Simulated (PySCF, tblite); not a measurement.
# C5H10BF: geometry, infrared bands and NMR shifts

What infrared bands and NMR shifts should C5H10BF (`FB1CCCCC1`) show?

Computed with tblite 0.8.0 and PySCF 2.14.0, with density-fitted response routines of our own, on a single molecule in the gas phase. Atoms are numbered from 0 throughout.

### 1 Starting geometry

17 atoms, charge 0, multiplicity 1; geometry from: force field or distance geometry start.

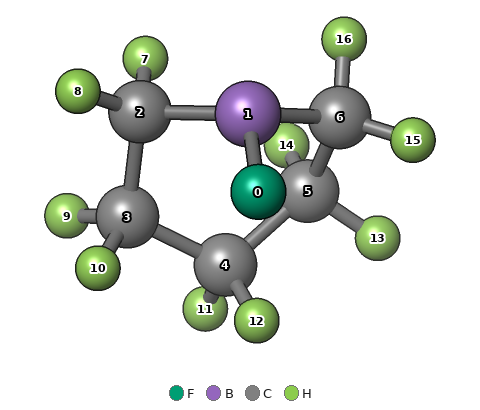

The starting geometry (fluorine teal, boron purple, carbon grey, hydrogen green), atoms numbered.

### 2 Geometry optimisation with GFN2-xTB

The job: settings as JSON, then the geometry in Å.

```
{"job": {"kind": "relax", "xc": "GFN2-xTB", "basis": "xTB"}, "charge": 0, "multiplicity": 1}
F      0.124000     1.134800     2.026700
B      0.326100     1.364900     0.594900
C     -0.974700     1.192300    -0.288600
C     -1.422800    -0.215600    -0.037700
C     -0.298700    -1.187000     0.196600
C      1.006500    -0.804800    -0.425800
C      1.558300     0.528600     0.007000
H     -0.667000     1.235400    -1.357600
H     -1.751800     1.939000    -0.035400
H     -2.119000    -0.539200    -0.840900
H     -2.027600    -0.222900     0.913400
H     -0.618400    -2.146300    -0.296200
H     -0.140700    -1.407400     1.275500
H      1.761000    -1.566000    -0.075200
H      0.960000    -0.796000    -1.522400
H      2.376000     0.415800     0.746600
H      1.901900     1.086200    -0.890900
```

Run with:

```bash
$ OMP_NUM_THREADS=1 python probes_run.py task.json out
```

This one command runs all jobs of the session in turn.

What it wrote:

```text
step      E/eV     max force
  0    -592.52519    3.797
  1    -593.04547    2.272
  2    -593.19162    1.456
  3    -593.25026    0.749
  4    -593.30712    0.459
  5    -593.32214    0.455
  6    -593.34433    0.327
  7    -593.35410    0.254
  8    -593.36843    0.249
  9    -593.37976    0.274
 10    -593.39260    0.293
 11    -593.40701    0.325
 12    -593.42766    0.408
 13    -593.45376    0.464
 14    -593.48131    0.423
 15    -593.50654    0.424
 16    -593.52999    0.374
 17    -593.55108    0.518
 18    -593.55404    1.017
 19    -593.57658    0.409
 20    -593.58616    0.317
 21    -593.61397    0.301
 22    -593.62891    0.450
 23    -593.65213    0.562
 24    -593.66542    0.324
 25    -593.67399    0.369
 26    -593.67809    0.437
 27    -593.68280    0.229
 28    -593.68742    0.162
 29    -593.69159    0.193
 30    -593.69765    0.172
 31    -593.70289    0.195
 32    -593.70712    0.163
 33    -593.71106    0.193
 34    -593.71591    0.199
 35    -593.72039    0.151
 36    -593.72336    0.105
 37    -593.72544    0.118
 38    -593.72789    0.168
 39    -593.73133    0.191
 40    -593.73469    0.149
 41    -593.73605    0.229
 42    -593.73856    0.119
 43    -593.73988    0.102
 44    -593.74177    0.100
 45    -593.74344    0.100
 46    -593.74506    0.095
 47    -593.74635    0.091
 48    -593.74765    0.079
 49    -593.74902    0.078
 50    -593.75018    0.078
 51    -593.75108    0.079
 52    -593.75186    0.057
 53    -593.75279    0.069
 54    -593.75358    0.093
 55    -593.75490    0.108
 56    -593.75611    0.082
 57    -593.75716    0.073
 58    -593.75785    0.070
 59    -593.75864    0.094
 60    -593.75979    0.096
 61    -593.76158    0.090
 62    -593.76304    0.092
 63    -593.76435    0.088
 64    -593.76561    0.126
 65    -593.76704    0.107
 66    -593.76839    0.141
 67    -593.77013    0.135
 68    -593.77225    0.156
 69    -593.77607    0.146
 70    -593.77945    0.154
 71    -593.78314    0.204
 72    -593.76310    0.897
 73    -593.78890    0.173
 74    -593.79227    0.145
 75    -593.80078    0.631
 76    -593.80937    0.156
 77    -593.81505    0.168
 78    -593.83010    0.508
 79    -593.84291    0.197
 80    -593.85043    0.142
 81    -593.85492    0.186
 82    -593.85782    0.143
 83    -593.86081    0.122
 84    -593.86424    0.125
 85    -593.86654    0.106
 86    -593.86829    0.094
 87    -593.86919    0.058
 88    -593.86972    0.062
 89    -593.87014    0.075
 90    -593.87055    0.041
 91    -593.87078    0.028
 92    -593.87087    0.023
 93    -593.87092    0.022
 94    -593.87098    0.016
 95    -593.87106    0.020
 96    -593.87112    0.018
 97    -593.87115    0.014
 98    -593.87117    0.016
 99    -593.87120    0.016
100    -593.87124    0.017
101    -593.87129    0.016
102    -593.87132    0.016
103    -593.87135    0.014
104    -593.87138    0.012
105    -593.87141    0.013
106    -593.87144    0.012
107    -593.87147    0.013
108    -593.87149    0.013
109    -593.87152    0.015
110    -593.87155    0.016
111    -593.87157    0.015
112    -593.87158    0.013
113    -593.87160    0.010
114    -593.87163    0.011
115    -593.87166    0.015
116    -593.87169    0.017
117    -593.87171    0.011
118    -593.87173    0.008
```

Along the way: (not every step is listed)

```
step  energy from step 0 (eV)  largest force (eV/Å)
   0                   0.0000                3.7975
   1                  -0.5203                2.2722
   2                  -0.6664                1.4564
   3                  -0.7251                0.7487
   4                  -0.7819                0.4588
   5                  -0.7970                0.4554
   6                  -0.8191                0.3274
   7                  -0.8289                0.2541
   8                  -0.8432                0.2488
  18                  -1.0289                1.0166
  28                  -1.1622                0.1622
  38                  -1.2027                0.1676
  48                  -1.2225                0.0794
  58                  -1.2327                0.0703
  68                  -1.2471                0.1562
  78                  -1.3049                0.5078
  88                  -1.3445                0.0618
  98                  -1.3460                0.0163
 108                  -1.3463                0.0135
 113                  -1.3464                0.0100
 114                  -1.3464                0.0114
 115                  -1.3465                0.0153
 116                  -1.3465                0.0166
 117                  -1.3465                0.0108
 118                  -1.3465                0.0083
```

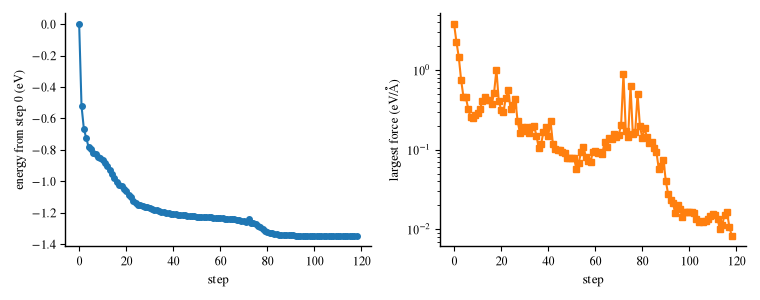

Energy and largest force along the relaxation.

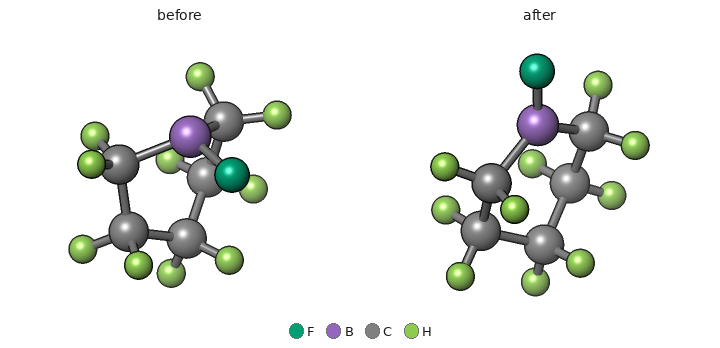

Before and after, at one scale.

Distances of close pairs at the start and the end, largest changes first:

```
  bond  before (Å)  after (Å)  change (Å)
 F0–B1       1.464      1.327      -0.138
C5–H13       1.128      1.092      -0.035
 C2–C3       1.499      1.534      +0.035
C3–H10       1.127      1.092      -0.035
C4–H11       1.125      1.092      -0.033
 C4–C5       1.496      1.527      +0.032
 C5–C6       1.507      1.534      +0.027
 C3–C4       1.504      1.527      +0.023
```

The next job starts from the end point, and lists it.

### 3 Vibrational analysis with GFN2-xTB

The job: settings as JSON, then the geometry in Å.

```
{"job": {"kind": "ir", "xc": "GFN2-xTB", "basis": "xTB"}, "charge": 0, "multiplicity": 1}
F      0.734833     2.781295     0.289772
B      0.397789     1.501557     0.198148
C     -1.128620     1.095811     0.238713
C     -1.393157    -0.303092    -0.332787
C     -0.337125    -1.305711     0.128278
C      1.044649    -0.939343    -0.409400
C      1.530144     0.400450     0.157976
H     -1.767158     1.828971    -0.258294
H     -1.433983     1.108025     1.291049
H     -1.376357    -0.252337    -1.423820
H     -2.385764    -0.648706    -0.035448
H     -0.607939    -2.304431    -0.221228
H     -0.308864    -1.328628     1.219837
H      1.756585    -1.730519    -0.164356
H      0.992020    -0.869579    -1.498162
H      1.857799     0.243182     1.191782
H      2.418151     0.735087    -0.381969
```

What it wrote:

```text
mode    cm-1     km/mol
  1      71.3      2.26
  2     163.8      0.95
  3     291.6      1.43
  4     321.1      8.86
  5     338.5      0.36
  6     394.7      0.60
  7     411.6      0.85
  8     549.8     15.37
  9     651.9      0.18
 10     696.5     16.02
 11     826.5     63.00
 12     879.9      2.21
 13     884.5      2.55
 14     938.9      3.57
 15     966.1     22.30
 16    1015.3     37.36
 17    1044.4      0.75
 18    1085.9      1.77
 19    1119.6    106.35
 20    1146.8     20.50
 21    1169.6     46.07
 22    1186.7     62.66
 23    1208.2     37.15
 24    1236.2      0.01
 25    1260.8     94.79
 26    1299.3     20.83
 27    1326.8    179.76
 28    1340.2      5.62
 29    1355.1      1.48
 30    1355.5      5.75
 31    1459.1     13.41
 32    1459.4      5.63
 33    1487.3      0.40
 34    1494.5      1.88
 35    1507.0      0.08
 36    2931.1      0.99
 37    2933.1     32.36
 38    2962.3     38.87
 39    2963.5     31.31
 40    2967.1     17.28
 41    2977.8      5.20
 42    2982.2     91.90
 43    2984.6     71.65
 44    2987.4     88.82
 45    2988.4     88.07
```

Which atoms move in the most intense modes:

```
cm⁻¹  km/mol                                  atoms
 826    63.0              B1 15 %, C6 13 %, C2 13 %
1120   106.3                      B1 38 %, H11 13 %
1261    94.8  B1 21 %, H10 14 %, H13 14 %, H14 14 %
1327   179.8              B1 22 %, C6 12 %, C2 12 %
2982    91.9   H16 23 %, H7 22 %, H14 18 %, H9 11 %
2985    71.7                     H12 41 %, H11 40 %
2987    88.8             H7 49 %, H9 16 %, H16 15 %
2988    88.1                     H16 43 %, H14 22 %
```

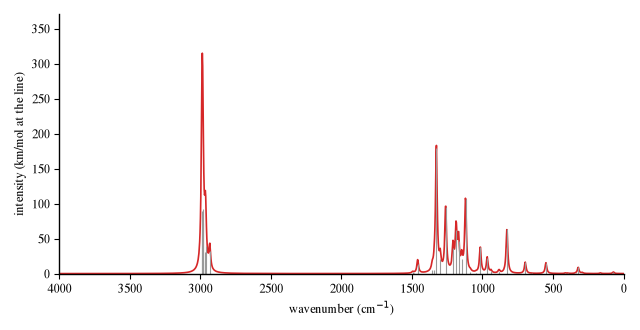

The infrared spectrum from these modes, unscaled. Lines are broadened to a width of 14 cm⁻¹ (Lorentzian).

### 4 NMR shieldings: PBE0/pcSseg-1

Settings changed since step 3:

```diff
@@ -1,2 +1,2 @@
-{"job": {"kind": "ir", "xc": "GFN2-xTB", "basis": "xTB"}, "charge": 0, "multiplicity": 1}
+{"job": {"kind": "nmr", "xc": "PBE0", "basis": "pcSseg-1"}, "charge": 0, "multiplicity": 1}
 F      0.734833     2.781295     0.289772
```

Method: GIAO PBE0/pcSseg-1 NMR shielding, non-relativistic, gas phase.

What it wrote:

```text
coarse grid: 13808 points
cycle   1  E = -320.8006142250  dE =  7.147e-01  |g| = 5.743e-01  |ddm| = 3.522e+00
cycle   2  E = -320.7728509706  dE =  2.776e-02  |g| = 7.304e-01  |ddm| = 9.797e-01
cycle   3  E = -320.8717543804  dE = -9.890e-02  |g| = 6.182e-02  |ddm| = 5.440e-01
cycle   4  E = -320.8722774461  dE = -5.231e-04  |g| = 3.047e-02  |ddm| = 5.564e-02
cycle   5  E = -320.8724538806  dE = -1.764e-04  |g| = 5.868e-03  |ddm| = 2.523e-02
cycle   6  E = -320.8724607933  dE = -6.913e-06  |g| = 1.492e-03  |ddm| = 6.284e-03
final grid: 132576 points
cycle   7  E = -320.9179115534  dE = -5.728e-05  |g| = 9.448e-03  |ddm| = 2.945e-02
cycle   8  E = -320.9179004220  dE =  1.113e-05  |g| = 1.159e-02  |ddm| = 1.754e-02
cycle   9  E = -320.9179344039  dE = -3.398e-05  |g| = 7.205e-04  |ddm| = 9.753e-03
cycle  10  E = -320.9179344740  dE = -7.018e-08  |g| = 3.290e-04  |ddm| = 7.344e-04
cycle  11  E = -320.9179344892  dE = -1.518e-08  |g| = 5.052e-05  |ddm| = 2.000e-04
cycle  12  E = -320.9179344896  dE = -4.260e-10  |g| = 1.440e-05  |ddm| = 4.883e-05
converged SCF energy = -320.9179344896

GIAO shielding tensors (ppm)
atom      isotropic    diamagn.    paramagn.     s11        s22        s33       span
  0 F      184.072     463.897    -279.826     11.132     85.281    455.801    444.669
  1 B       39.191     187.611    -148.420    -32.291     64.042     85.822    118.113
  2 C      165.024     253.234     -88.210    158.165    160.677    176.231     18.066
  3 C      158.248     246.802     -88.554    148.141    154.475    172.128     23.987
  4 C      155.759     247.864     -92.105    151.396    156.233    159.649      8.253
  5 C      158.250     246.831     -88.580    148.090    154.545    172.116     24.026
  6 C      164.963     253.236     -88.273    158.020    160.680    176.187     18.167
  7 H       30.531      29.793       0.738     25.654     29.170     36.770     11.116
  8 H       30.942      30.447       0.495     26.809     29.283     36.733      9.924
  9 H       30.364      31.177      -0.813     26.384     28.867     35.841      9.457
 10 H       29.655      30.091      -0.436     24.418     28.161     36.386     11.968
 11 H       29.906      30.403      -0.497     25.061     28.145     36.511     11.450
 12 H       30.588      31.759      -1.171     26.991     29.022     35.753      8.762
 13 H       29.657      30.105      -0.449     24.424     28.158     36.388     11.963
 14 H       30.366      31.180      -0.814     26.399     28.856     35.844      9.445
 15 H       30.944      30.458       0.486     26.817     29.287     36.728      9.911
 16 H       30.530      29.794       0.736     25.653     29.165     36.773     11.120
```

It took 42 s on 1 thread of Intel Xeon at 2.70GHz, shared host; peak memory 0.77 GiB.

The references, computed at this level on geometries of the same kind, shield at (ppm): 1H TMS 31.72, 13C TMS 186.9, 19F CFCl3 170.9, 11B BF3·OEt2 100.1. Their shielding less the atom's gives the shift. The references are single molecules in the gas phase, so shifts against H2O, NH3, PH3, H3PO4 or CFCl3 are not on the usual liquid scales and can be off by tens of ppm. Atoms listed in one row are averaged.

```
            atoms                                   environment  σ (ppm)  δ (ppm)  δ scaled to CDCl3
               C4                             sp3 CH2 in a ring    155.8     31.2               28.5
           C3, C5                             sp3 CH2 in a ring    158.2     28.7               26.1
           C2, C6                           sp3 CH2 bonded to B    165.0     21.9               19.5
H9, H10, H13, H14              hydrogen on an sp3 CH2 in a ring    30.01     1.71               1.71
         H11, H12              hydrogen on an sp3 CH2 in a ring    30.25     1.47               1.49
 H7, H8, H15, H16            hydrogen on an sp3 CH2 bonded to B    30.74     0.98               1.03
               F0                          fluorine bonded to B    184.1    -13.1                  –
               B1  boron bonded to 2 C, F, in a 6-membered ring     39.2     60.9                  –
```

The scaled column applies a straight-line fit of computed shieldings to shifts measured in CDCl3, and one for carbons that bear F (root-mean-square error 0.16 ppm for H, 1.9 ppm for C).

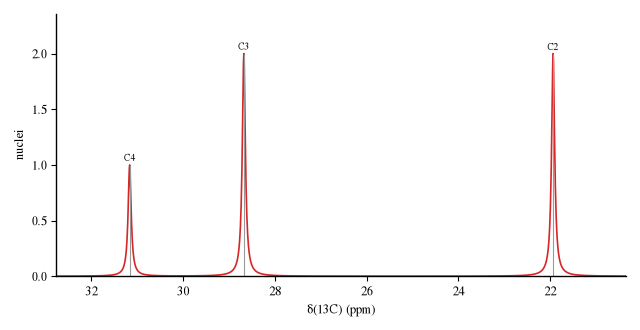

13C lines at the computed shifts, without couplings. Lines are broadened to a width of 0.08 ppm (Lorentzian).

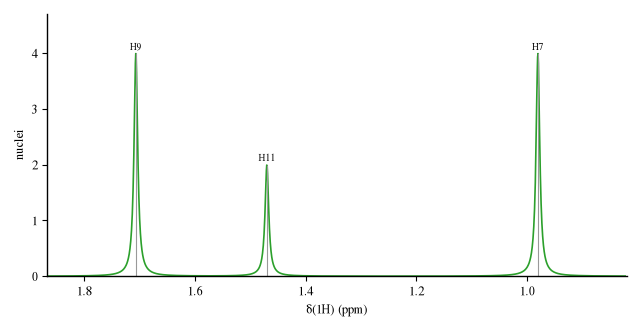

1H lines at the computed shifts, without couplings. Lines are broadened to a width of 0.01 ppm (Lorentzian).

Charges from the same density, by scheme (e):

```
 atoms  Mulliken    IAO  Hirshfeld  ESP fit
    F0     -0.28  -0.31      -0.14    -0.33
    B1      0.64   0.55       0.26     0.56
C2, C6     -0.47  -0.44      -0.15    -0.23
C3, C5     -0.22  -0.24      -0.07     0.05
    C4     -0.24  -0.26      -0.07    -0.10
```

IAO charges:

F0 -0.31; B1 0.55; C2 -0.44; C3 -0.24; C4 -0.26; C5 -0.24; C6 -0.44; H7 0.15; H8 0.16; H9 0.12; H10 0.13; H11 0.13; H12 0.12; H13 0.13; H14 0.12; H15 0.16; H16 0.15

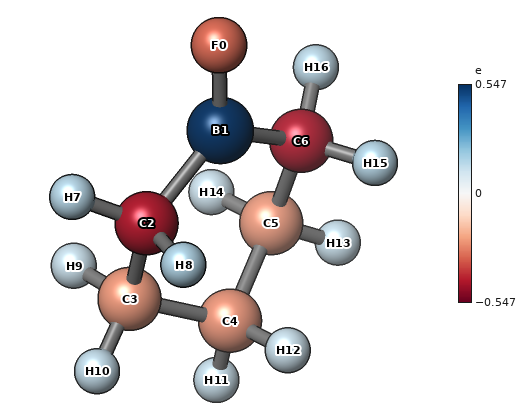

IAO charges, as colours on the atoms.

Mayer bond orders: F0–B1 1.16, B1–C2 0.99, C2–C3 1.03, C3–C4 1.03, C4–C5 1.03, C5–C6 1.03, C6–B1 0.99.

Ring of atoms B1, C2, C3, C4, C5, C6: NICS(0) 0.7, NICS(1) -1.4, NICS(1)zz 2.5 ppm (means of both faces).

Orbitals, density, ELF and potential are computed afterwards from the orbital file.

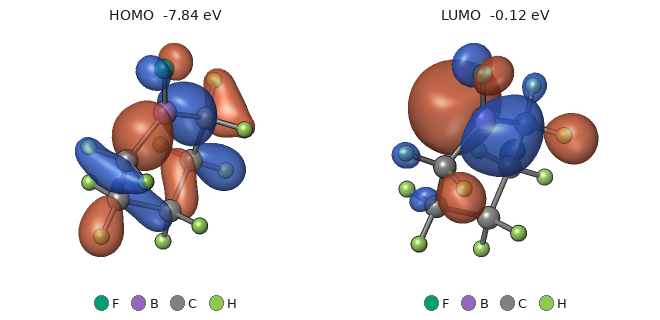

Frontier orbitals at PBE0/pcSseg-1; each surface holds 70 % of the orbital's density, blue and red mark the sign.

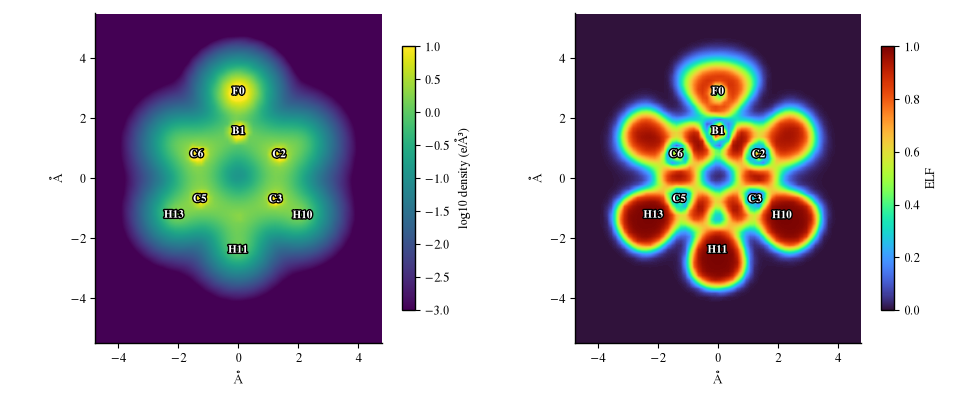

Density (left) and ELF (right) in a plane through or near 9 of the atoms.

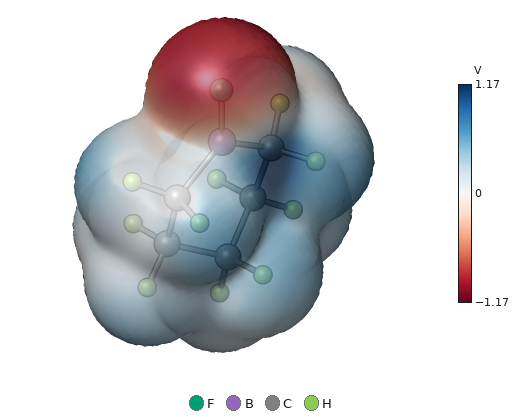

Electrostatic potential on the surface of density 0.002 e/bohr³; red is low, blue high. It runs from -0.94 V near F0 to 1.17 V near B1.

### 5 Summary of results

| quantity | value |
| --- | --- |
| strongest single infrared mode (GFN2-xTB) | 1327 cm⁻¹, 180 km/mol |
| zero-point energy (GFN2-xTB) | 91.0 kcal/mol |
| 13C shifts against TMS (PBE0/pcSseg-1, means over atoms taken as alike) | 31.2, 28.7, 21.9 ppm |
| 1H shifts against TMS (PBE0/pcSseg-1, means over atoms taken as alike) | 1.71, 1.47, 0.98 ppm |
| 19F shifts against CFCl3 (PBE0/pcSseg-1) | -13.1 ppm |
| 11B shifts against BF3·OEt2 (PBE0/pcSseg-1) | 60.9 ppm |
| surface potential, least and greatest | -0.94 V and 1.17 V |

What this shows: Over 118 steps the energy fell by 1.347 eV; of the close pairs, F0–B1 changed most, 1.464 to 1.327 Å. All 45 modes are real, so the xTB geometry is a minimum. The strongest single mode, at 1327 cm⁻¹, has its largest shares on B1, C6 and C2 (the list is cut at 3 atoms). Unscaled tight-binding wavenumbers are off by several per cent, some by more. Its intensities can rank the bands wrongly. At PBE0/pcSseg-1: Shielding is most anisotropic at F0 (span 445 ppm, paramagnetic term -280 ppm).
